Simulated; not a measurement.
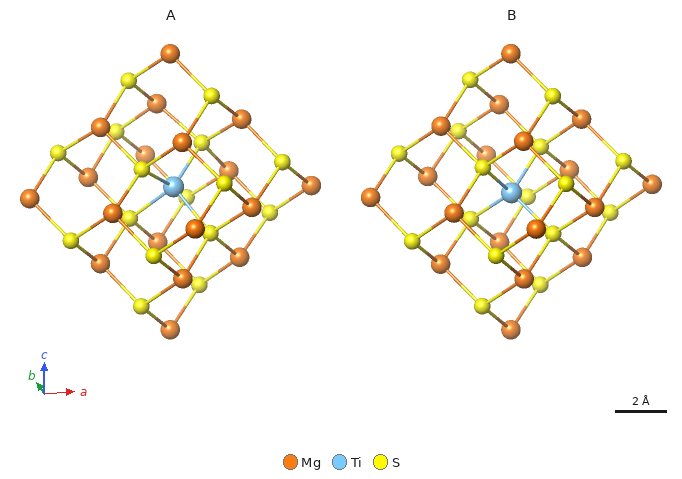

Two geometries of a defect cell of composition Mg$_{31}$TiS$_{32}$ (cell charge −1), drawn at one scale. One is the start of a relaxation, the other its converged end. A ball-and-stick model of the atoms within 5.8 Å of the atom that moves most (axes of the cell of the calculation (origin shifted)), seen slightly off an axis.

All numbers below come from DFT, PBEsol, PAW, plane waves. Set-up: plane-wave cutoff 420 eV; k-point mesh 1 × 1 × 1; mesh shifted by (0.25, 0.25, 0.25); collinear spin; atoms relaxed in a fixed cell; force threshold 0.03 eV/Å; at most 80 steps.

### Which of the two is the end point?

Structure A is the relaxed one. The atoms of the start lie slightly off their symmetric places, so part of the fall in energy undoes that. The energy falls by 0.335 eV per cell of the calculation in 8 geometry steps. Largest force component: 0.49 eV/Å at the start, 0.0072 eV/Å at the end. The largest move is that of the Ti atom, 0.28 Å along [2 2 3]. Largest moves by element: Ti 0.28 Å, S 0.21 Å, Mg 0.08 Å. The cell doesn't change. Among the contacts that change: S–Ti 2.387 → 2.495 Å, Mg–S 2.502 → 2.425 Å, S–Ti 2.444 → 2.377 Å, Mg–S 2.507 → 2.449 Å. Bond angles that change, for instance: Mg–S–Ti 108.0° → 117.0°, S–Ti–S 107.0° → 115.9°, S–Ti–S 111.1° → 102.3°. The run took 21 s on 1 × NVIDIA GB300 Max-Q with 8 threads of Arm Neoverse-V2, peak memory 2.1 GiB.

Limits of the set-up: the cell is charged, on a uniform background, and energies carry no finite-size correction.
